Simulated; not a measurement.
Geometry relaxation, with input and output: C$_{2}$H$_{7}$NSi (charge −1)

The run: geometry relaxation of C$_{2}$H$_{7}$NSi, charge −1, multiplicity 2. Method and program: wB97X-V/def2-SVP, UKS.

The geometry comes from this level: PBE0-D4/def2-TZVP. Figures and captions count atoms from 1; the log counts them from 0 in places.

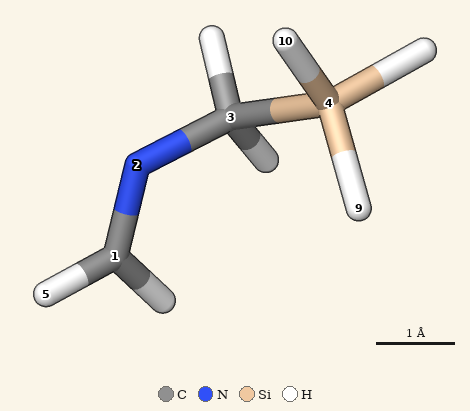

**Figure 1.** The starting structure (stick view, seen at an oblique angle; atoms are numbered from 1 in the order of the input).

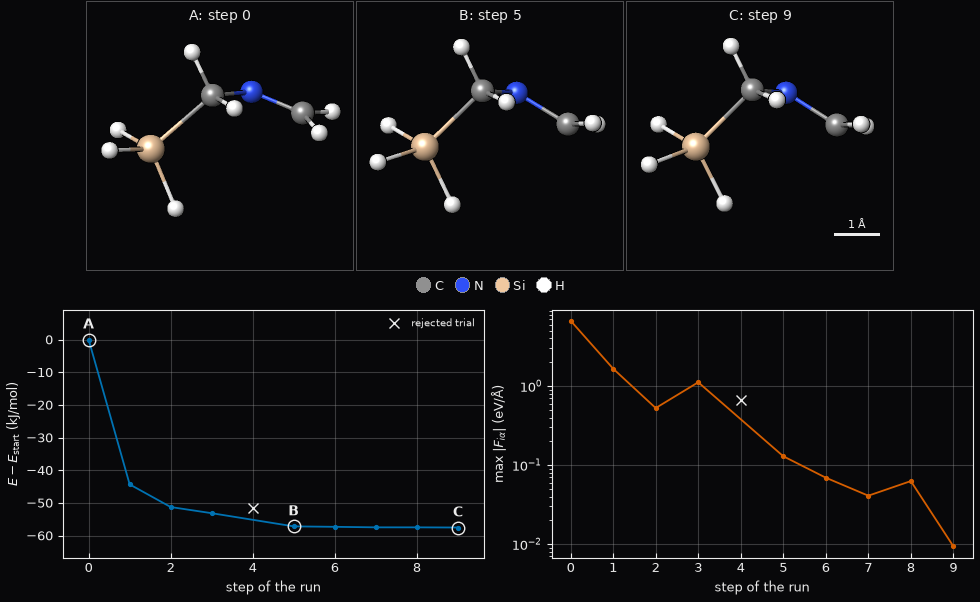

**Figure 2.** Frames of the relaxation (ball-and-stick view, seen at a tilt) above the curves, on which the letters mark them (the first geometry is step 0 here and step 1 in the log).

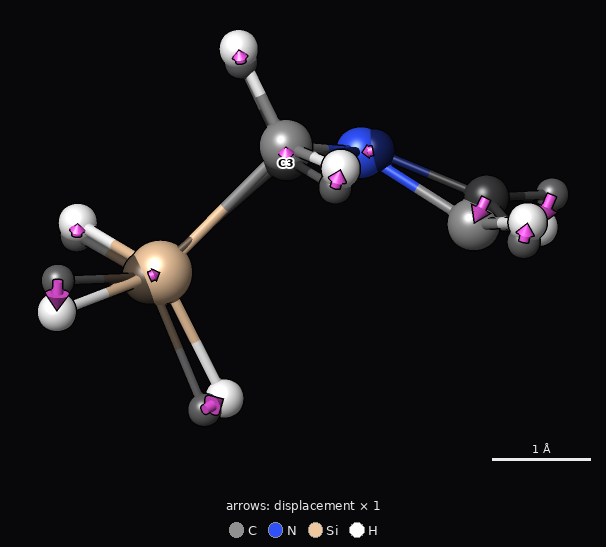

**Figure 3.** Start (faint) and end (solid) with the displacements as pink arrows, at true length (ball-and-stick view, seen at a tilt). The two geometries are laid on each other by the best rigid fit. After 9 geometry steps the energy has fallen by 57.5 kJ/mol. The largest force component goes from 6.7 to 0.0094 eV/Å. The line search rejected the trial step at point 4 (counted from 0) and went back. The largest move after the best rigid fit is that of H5, 0.36 Å. By element the largest moves are H 0.36 Å, C 0.30 Å, Si 0.13 Å, N 0.13 Å. Distances before and after: C1–N2 1.259 → 1.369 Å, Si4–H11 1.488 → 1.537 Å, C1–H6 1.099 → 1.120 Å, Si4–H10 1.484 → 1.502 Å. Among the angles that change: N2–C3–Si4 109.5° → 97.0°, C3–Si4–H11 108.9° → 119.0°, H10–Si4–H11 109.4° → 102.2°. (Atoms are counted from 1 in the order of the input.)

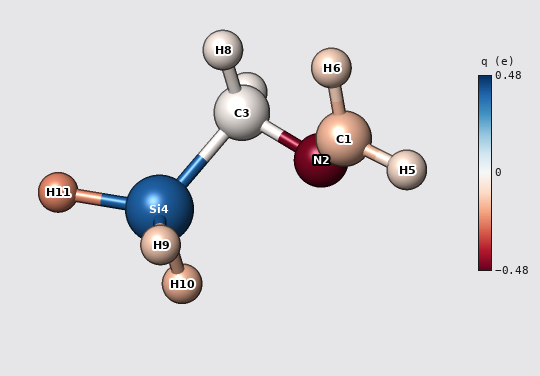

**Figure 4.** Mulliken charges, as the colour of each atom (ball-and-stick view, seen at a tilt; atoms are numbered from 1 in the order of the input). By element: C −0.15 to −0.02, N −0.45, Si +0.39 and H −0.23 to −0.03 e.

These pictures come from the run below.

The input
```yaml
crystal:
  periodic: [false, false, false]
  atoms:
    - {symbol: C, position_ang: [-0.639400, 1.869300, 0.363900]}
    - {symbol: "N", position_ang: [-0.998600, 0.713100, 0.018000]}
    - {symbol: C, position_ang: [-0.299000, -0.417000, 0.562600]}
    - {symbol: Si, position_ang: [0.706300, -1.257400, -0.802700]}
    - {symbol: H, position_ang: [-1.145900, 2.733500, -0.063200]}
    - {symbol: H, position_ang: [0.166900, 2.059000, 1.086600]}
    - {symbol: H, position_ang: [-1.029900, -1.151400, 0.917900]}
    - {symbol: H, position_ang: [0.365200, -0.161700, 1.404500]}
    - {symbol: H, position_ang: [1.729600, -0.311300, -1.319900]}
    - {symbol: H, position_ang: [-0.179800, -1.683000, -1.914500]}
    - {symbol: H, position_ang: [1.389900, -2.450100, -0.232400]}
basis:
  gaussian: {orbitals: def2-SVP}
total_charge: -1
magnetization: {spin_polarized: true, initial_magnetization: 1}
hamiltonian: {xc: {name: wB97X-V}}
relax: {}
```

Command:
```bash
dft run job.yaml --threads 1 --pin off --max-ram 3480MiB --events-out events.jsonl --progress --plain --runs-dir runs
```

Log
```
The last accepted step is kept in runs//last_step.txt (removed where the run ends without a failure and the disk answers)
Functional definition: wB97X-V
  name "wB97X-V"
  parameter omega = 0.3/bohr
  parameter cx = 0.167
  parameter cx1 = 0.603
  parameter cx2 = 1.194
  parameter css0 = 0.556
  parameter css1 = -0.257
  parameter cos0 = 1.219
  parameter cos1 = -1.850
  parameter b = 6.0
  parameter c = 0.01
  exchange = spin_sum(e_x_unif_sr(omega)*poly(b97_u_x, 1 - cx, cx1, cx2)) + cx*exact_x_sr(omega) + exact_x_lr(omega)
  correlation = spin_sum(e_c_pw_same_spin*poly(b97_u_same, css0, css1))
      + integral(e_c_pw_opposite_spin*poly(b97_u_opposite, cos0, cos1)) + vv10(b, c)
1050 factors; integrals over basis functions are off by at most 2.9e-4 eV
356 factors; integrals over basis functions are off by at most 3.9e-7 eV
mean field evaluation 1: about -11543.3198 eV, gradient 1.7e1 eV
mean field evaluation 2: about -11544.0402 eV, gradient 1.4e1 eV
mean field evaluation 4: about -11545.0274 eV, gradient 9.8e-1 eV
mean field evaluation 8: about -11545.0598 eV, gradient 4.5e-2 eV
mean field evaluation 16: about -11545.0600 eV, gradient 3.7e-4 eV
mean field -11545.05995487 eV, -424.2731278189 hartree, gradient 8.2e-5 eV, S^2 0.753368; 2 other end points of the search recorded, 0 dependent functions left out
the calculation of the forces begins
reference -11545.05995315 eV, -424.2731277554 hartree; 21, 20 occupied and 74, 75 virtual orbitals, 1050 factors
relax step   1: F+E_penalty+E_count = -11545.05995487 eV  Δ(F+E_penalty+E_count) = +0.000e0 eV  max|allowed force component| = 6.703e0 eV/Å  Δτ_max = 0.0000 Å  (51 SCF iters, accepted)
these checks for a lower state are left out or cut short: starts, cluster_reference, orbital_swaps, neighbouring_geometries, increment
1050 factors; integrals over basis functions are off by at most 3.9e-4 eV
356 factors; integrals over basis functions are off by at most 4.1e-7 eV
mean field evaluation 32: about -11545.5194 eV, gradient 1.8e-5 eV
mean field -11545.51942752 eV, -424.2900131273 hartree, gradient 1.8e-5 eV, S^2 0.753948; 0 other end points of the search recorded, 0 dependent functions left out
[... from here on the field's lines of each further geometry are left out, up to the last ...]
relax step   2: F+E_penalty+E_count = -11545.51942752 eV  Δ(F+E_penalty+E_count) = -4.595e-1 eV  max|allowed force component| = 1.658e0 eV/Å  Δτ_max = 0.1779 Å  (39 SCF iters, accepted)
relax step   3: F+E_penalty+E_count = -11545.59134652 eV  Δ(F+E_penalty+E_count) = -7.192e-2 eV  max|allowed force component| = 5.271e-1 eV/Å  Δτ_max = 0.1091 Å  (36 SCF iters, accepted)
relax step   4: F+E_penalty+E_count = -11545.61091443 eV  Δ(F+E_penalty+E_count) = -1.957e-2 eV  max|allowed force component| = 1.117e0 eV/Å  Δτ_max = 0.1627 Å  (36 SCF iters, accepted)
relax step   5: F+E_penalty+E_count = -11545.59588967 eV  Δ(F+E_penalty+E_count) = +1.502e-2 eV  max|allowed force component| = 6.759e-1 eV/Å  Δτ_max = 0.2000 Å  (35 SCF iters, rejected (line search))
relax step   6: F+E_penalty+E_count = -11545.65277051 eV  Δ(F+E_penalty+E_count) = -4.186e-2 eV  max|allowed force component| = 1.294e-1 eV/Å  Δτ_max = 0.0654 Å  (36 SCF iters, accepted)
relax step   7: F+E_penalty+E_count = -11545.65413587 eV  Δ(F+E_penalty+E_count) = -1.365e-3 eV  max|allowed force component| = 6.928e-2 eV/Å  Δτ_max = 0.0489 Å  (33 SCF iters, accepted)
relax step   8: F+E_penalty+E_count = -11545.65579490 eV  Δ(F+E_penalty+E_count) = -1.659e-3 eV  max|allowed force component| = 4.101e-2 eV/Å  Δτ_max = 0.0464 Å  (33 SCF iters, accepted)
relax step   9: F+E_penalty+E_count = -11545.65581588 eV  Δ(F+E_penalty+E_count) = -2.098e-5 eV  max|allowed force component| = 6.279e-2 eV/Å  Δτ_max = 0.0160 Å  (32 SCF iters, accepted)
the calculation of the forces begins
reference -11545.65631606 eV, -424.2950436883 hartree; 21, 20 occupied and 74, 75 virtual orbitals, 1050 factors
relax step  10: F+E_penalty+E_count = -11545.65631782 eV  Δ(F+E_penalty+E_count) = -5.019e-4 eV  max|allowed force component| = 9.388e-3 eV/Å  Δτ_max = 0.0070 Å  (31 SCF iters, accepted)
1050 factors; integrals over basis functions are off by at most 3.8e-4 eV
356 factors; integrals over basis functions are off by at most 4.1e-7 eV
mean field evaluation 96: about -11545.6563 eV, gradient 1.1e-2 eV
mean field -11545.65631782 eV, -424.2950437531 hartree, gradient 1.4e-5 eV, S^2 0.754165; 1 other end points of the search recorded, 0 dependent functions left out
the calculation of the forces begins
reference -11545.65631606 eV, -424.2950436883 hartree; 21, 20 occupied and 74, 75 virtual orbitals, 1050 factors
Total energy: -11545.65631606 eV, -424.2950436883 hartree
Atom 0 at    -0.388144     1.821648     0.204278 Å, force    -0.000585     0.004167     0.001010 eV/Å
Atom 1 at    -0.975523     0.611265    -0.049803 Å, force    -0.009388    -0.000174    -0.008217 eV/Å
Atom 2 at    -0.369744    -0.475670     0.675655 Å, force     0.000438    -0.001568     0.001790 eV/Å
Atom 3 at     0.647178    -1.161439    -0.745230 Å, force    -0.000568     0.004537     0.000222 eV/Å
Atom 4 at    -0.856920     2.701090    -0.276337 Å, force     0.001488    -0.003468    -0.000866 eV/Å
Atom 5 at     0.015743     2.027492     1.228737 Å, force     0.003997     0.002428     0.002529 eV/Å
Atom 6 at    -1.110809    -1.229687     1.023332 Å, force     0.000395    -0.000069     0.000608 eV/Å
Atom 7 at     0.235682    -0.184220     1.571092 Å, force     0.002990    -0.003048     0.001278 eV/Å
Atom 8 at     1.523099    -0.104684    -1.334510 Å, force     0.000284    -0.000366     0.002350 eV/Å
Atom 9 at    -0.260832    -1.729506    -1.798810 Å, force     0.002162    -0.002057     0.001598 eV/Å
Atom 10 at     1.605569    -2.333288    -0.477605 Å, force    -0.001214    -0.000383    -0.002302 eV/Å
Dipole moment:     0.214054    -0.565687     0.152431 e Å
```

Trajectory as extended XYZ (Å, eV, eV/Å), 10 frames, from step=1 to step=10
```
11
Properties=species:S:1:pos:R:3:forces:R:3 step=1 energy=-11545.05996
C    -0.6394    1.8693    0.3639    1.8822   5.5344   1.6421
N    -0.9986    0.7131    0.0180   -1.8042  -6.7029  -2.0788
C    -0.2990   -0.4170    0.5626   -0.6091   0.9098  -0.9599
Si    0.7063   -1.2574   -0.8027   -0.5499   0.9777   0.6865
H    -1.1459    2.7335   -0.0632   -0.0999   0.5790  -0.1334
H     0.1669    2.0590    1.0866    0.3910   0.2423   0.4164
H    -1.0299   -1.1514    0.9179   -0.2043  -0.6489   0.4571
H     0.3652   -0.1617    1.4045    0.3590   0.0166   0.5909
H     1.7296   -0.3113   -1.3199    0.2270  -0.0009  -0.1928
H    -0.1798   -1.6830   -1.9145   -0.0502  -0.2645  -0.2243
H     1.3899   -2.4501   -0.2324    0.4583  -0.6428  -0.2037
11
Properties=species:S:1:pos:R:3:forces:R:3 step=2 energy=-11545.51943
C    -0.6188    1.9072    0.3476    0.7691   1.3507   0.4768
N    -1.0274    0.6847   -0.0003   -0.5725  -1.6579  -0.6630
C    -0.3492   -0.4234    0.5947   -0.0562   0.4669  -0.1204
Si    0.6932   -1.2322   -0.7622   -0.0138  -0.0287  -0.0028
H    -1.0797    2.7936   -0.1161   -0.0007  -0.0318  -0.0159
H     0.1385    2.0954    1.1440   -0.0739  -0.0436   0.0033
H    -1.0531   -1.1927    0.9796   -0.0318  -0.1540   0.1254
H     0.3160   -0.1504    1.4500    0.0675  -0.0422   0.2087
H     1.7234   -0.3165   -1.3482   -0.0423   0.0904   0.0181
H    -0.1580   -1.7337   -1.8879   -0.0963   0.0315  -0.0501
H     1.4804   -2.4889   -0.3805    0.0510   0.0187   0.0199
11
Properties=species:S:1:pos:R:3:forces:R:3 step=3 energy=-11545.59135
C    -0.5523    1.8854    0.2894    0.5271   0.0492   0.1933
N    -1.0244    0.6427   -0.0314   -0.1649   0.0610  -0.1074
C    -0.3621   -0.4374    0.6205    0.1568  -0.0792   0.1445
Si    0.6773   -1.2194   -0.7527    0.0279   0.0687  -0.0802
H    -0.9960    2.7768   -0.1842   -0.0571  -0.1003   0.0365
H     0.0966    2.0631    1.1925   -0.3118  -0.0846  -0.2542
H    -1.0547   -1.2188    1.0206   -0.0155   0.0558  -0.0057
H     0.2965   -0.1512    1.4855   -0.0541  -0.0149  -0.0115
H     1.6577   -0.2442   -1.3406   -0.0650  -0.0202   0.0727
H    -0.2013   -1.6980   -1.8767    0.0229  -0.0411   0.0749
H     1.5281   -2.4560   -0.4021   -0.0663   0.1056  -0.0631
11
Properties=species:S:1:pos:R:3:forces:R:3 step=4 energy=-11545.61091
C    -0.4239    1.8586    0.1931    0.0642  -0.7959   0.7912
N    -1.0055    0.6177   -0.0576    0.2261   1.1173   0.0581
C    -0.3726   -0.4487    0.6467    0.3181  -0.4309   0.2919
Si    0.6602   -1.1950   -0.7479    0.0381   0.0247  -0.0948
H    -0.9420    2.7487   -0.2126   -0.0546  -0.0935  -0.0466
H     0.0207    2.0337    1.2465   -0.3548  -0.0903  -0.8592
H    -1.0750   -1.2216    1.0554    0.0119   0.1802  -0.1514
H     0.2771   -0.1550    1.5198   -0.1124   0.0379  -0.1252
H     1.5970   -0.1693   -1.3232   -0.1071  -0.0992   0.0577
H    -0.2333   -1.7138   -1.8442    0.0456   0.0257   0.0689
H     1.5627   -2.4122   -0.4552   -0.0752   0.1240   0.0093
11
Properties=species:S:1:pos:R:3:forces:R:3 step=5 energy=-11545.59589 accepted=F
C    -0.3952    1.8323    0.2461   -0.0486   0.6648  -0.5436
N    -0.9740    0.6297    0.0079   -0.1147  -0.5887  -0.3658
C    -0.3334   -0.4853    0.6614   -0.3349   0.2075   0.6043
Si    0.6380   -1.1734   -0.7570    0.1837  -0.0303  -0.2878
H    -0.8197    2.6848   -0.3268   -0.0243  -0.0784  -0.0083
H    -0.1398    2.1506    1.2710    0.3178  -0.0750   0.6759
H    -1.0743   -1.2355    1.0221    0.0652  -0.0330   0.0141
H     0.3206   -0.2420    1.5413   -0.0764   0.0467  -0.0258
H     1.5539   -0.1620   -1.3565    0.0374   0.0904  -0.0041
H    -0.2575   -1.6972   -1.8344   -0.0948  -0.0627  -0.0512
H     1.5467   -2.3590   -0.4542    0.0896  -0.1412  -0.0078
11
Properties=species:S:1:pos:R:3:forces:R:3 step=6 energy=-11545.65277
C    -0.4105    1.8412    0.2193    0.0003   0.1283  -0.0036
N    -0.9769    0.6234   -0.0475   -0.0139   0.0272  -0.0230
C    -0.3565   -0.4632    0.6578    0.0288  -0.0871   0.1294
Si    0.6550   -1.1814   -0.7522   -0.0262   0.0345  -0.0114
H    -0.9037    2.7156   -0.2540    0.0503  -0.0663   0.0512
H    -0.0121    2.0550    1.2490   -0.0409  -0.0617  -0.0856
H    -1.0878   -1.2201    1.0283    0.0234   0.0404  -0.0244
H     0.2729   -0.1773    1.5419   -0.0422   0.0017  -0.0393
H     1.5667   -0.1528   -1.3400   -0.0032  -0.0003   0.0116
H    -0.2480   -1.7181   -1.8254   -0.0082  -0.0082   0.0067
H     1.5660   -2.3791   -0.4563    0.0318  -0.0084  -0.0117
11
Properties=species:S:1:pos:R:3:forces:R:3 step=7 energy=-11545.65414
C    -0.3949    1.8329    0.2106   -0.0468   0.0488   0.0193
N    -0.9776    0.6208   -0.0527    0.0350   0.0360   0.0143
C    -0.3661   -0.4668    0.6634    0.0335  -0.0693   0.0605
Si    0.6489   -1.1753   -0.7499    0.0263   0.0466  -0.0020
H    -0.8823    2.7122   -0.2557    0.0294  -0.0269   0.0003
H    -0.0014    2.0401    1.2422   -0.0115  -0.0462  -0.0587
H    -1.1022   -1.2221    1.0228    0.0011   0.0253  -0.0104
H     0.2526   -0.1789    1.5525   -0.0252   0.0025  -0.0193
H     1.5532   -0.1393   -1.3350   -0.0483   0.0285  -0.0197
H    -0.2644   -1.7333   -1.8051    0.0295   0.0059   0.0014
H     1.5995   -2.3473   -0.4724   -0.0231  -0.0512   0.0143
11
Properties=species:S:1:pos:R:3:forces:R:3 step=8 energy=-11545.65580
C    -0.3847    1.8239    0.2031   -0.0410  -0.0171  -0.0001
N    -0.9754    0.6150   -0.0537    0.0186  -0.0082   0.0228
C    -0.3706   -0.4727    0.6721    0.0165  -0.0005  -0.0179
Si    0.6515   -1.1649   -0.7435   -0.0380   0.0182  -0.0355
H    -0.8628    2.7049   -0.2647    0.0023   0.0143  -0.0280
H     0.0136    2.0254    1.2301    0.0248   0.0012   0.0230
H    -1.1113   -1.2264    1.0206   -0.0065  -0.0020  -0.0018
H     0.2358   -0.1815    1.5665   -0.0001   0.0055   0.0152
H     1.5217   -0.1054   -1.3386    0.0044  -0.0257   0.0140
H    -0.2584   -1.7359   -1.7944    0.0063   0.0027  -0.0020
H     1.6059   -2.3392   -0.4767    0.0126   0.0116   0.0105
11
Properties=species:S:1:pos:R:3:forces:R:3 step=9 energy=-11545.65582
C    -0.3881    1.8199    0.2049    0.0168   0.0079   0.0121
N    -0.9725    0.6085   -0.0489   -0.0496   0.0450  -0.0628
C    -0.3683   -0.4760    0.6781    0.0069  -0.0276   0.0006
Si    0.6451   -1.1589   -0.7482    0.0154  -0.0100   0.0509
H    -0.8555    2.6986   -0.2774   -0.0061   0.0039  -0.0054
H     0.0149    2.0259    1.2297    0.0025   0.0055   0.0007
H    -1.1113   -1.2275    1.0266    0.0054  -0.0172  -0.0013
H     0.2322   -0.1798    1.5753    0.0281  -0.0243  -0.0060
H     1.5243   -0.1045   -1.3378   -0.0104   0.0006   0.0077
H    -0.2585   -1.7312   -1.8038   -0.0081   0.0114   0.0155
H     1.6030   -2.3319   -0.4778   -0.0007   0.0048  -0.0120
11
Properties=species:S:1:pos:R:3:forces:R:3 step=10 energy=-11545.65632
C    -0.3881    1.8216    0.2043   -0.0006   0.0042   0.0010
N    -0.9755    0.6113   -0.0498   -0.0094  -0.0002  -0.0082
C    -0.3697   -0.4757    0.6757    0.0004  -0.0016   0.0018
Si    0.6472   -1.1614   -0.7452   -0.0006   0.0045   0.0002
H    -0.8569    2.7011   -0.2763    0.0015  -0.0035  -0.0009
H     0.0157    2.0275    1.2287    0.0040   0.0024   0.0025
H    -1.1108   -1.2297    1.0233    0.0004  -0.0001   0.0006
H     0.2357   -0.1842    1.5711    0.0030  -0.0030   0.0013
H     1.5231   -0.1047   -1.3345    0.0003  -0.0004   0.0024
H    -0.2608   -1.7295   -1.7988    0.0022  -0.0021   0.0016
H     1.6056   -2.3333   -0.4776   -0.0012  -0.0004  -0.0023
```

Results in brief

| quantity | value |
| --- | --- |
| outcome | converged |
| total energy | −424.295044 hartree |
| basis functions | 95 |
| largest force | 0.012 eV/Å |
| ⟨S²⟩ | 0.754 |
| SCF solution under orbital rotations | stable |
| hardware | 1 thread of Arm Neoverse V1, 24 GiB of memory available, shared host |
| wall time | 3.7 min |
| peak memory | 0.41 GiB |
